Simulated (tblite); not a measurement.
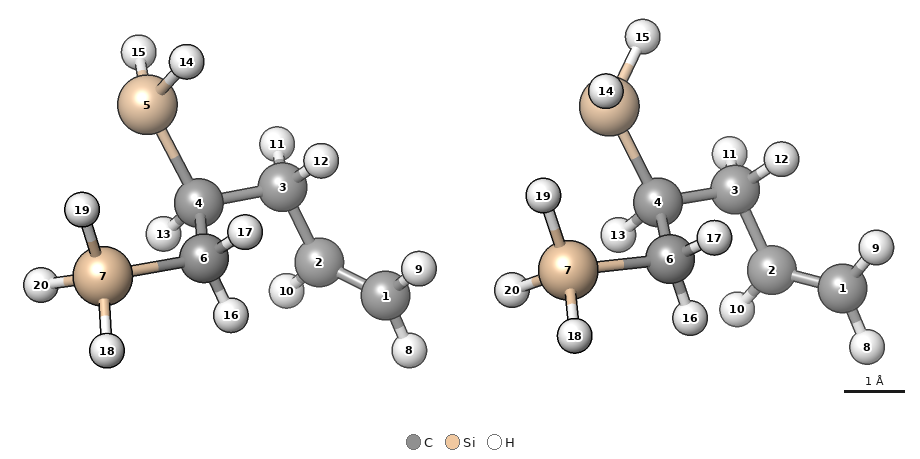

Two geometries of C₅H₁₃Si₂ (multiplicity 2), drawn at one scale. One is the start of a relaxation, the other its converged end. The picture is a ball-and-stick view, seen at a tilt.

The calculation used GFN2-xTB geometry optimisation, gas phase (tblite 0.8.0). 

> Which of the two is the end point?

The left one is the relaxed one. The energy falls by 0.547 eV in 116 geometry steps. The largest move after the best rigid fit is that of H14, 0.92 Å. Largest moves by element: H 0.92 Å, C 0.19 Å, Si 0.16 Å. Near-neighbour distances that change, for instance: Si5–Si7 3.195 → 3.365 Å, C3–C4 1.491 → 1.540 Å, C4–Si5 1.855 → 1.902 Å, C4–H13 1.141 → 1.097 Å. Among the angles between lasting bonds that change: C4–C6–Si7 105.6° → 112.8°, C1–C2–C3 119.1° → 124.9°, C2–C3–H12 104.4° → 109.9°. Among other motions, groups turn about C4–Si5 by about 45°.

Cost: the GFN2-xTB geometry optimisation behind this (20 atoms in its input) took 2.4 s of wall time on one thread of Intel Xeon at 2.7 GHz, with a peak memory of 0.18 GiB. The host was shared with other jobs, which can slow a run.
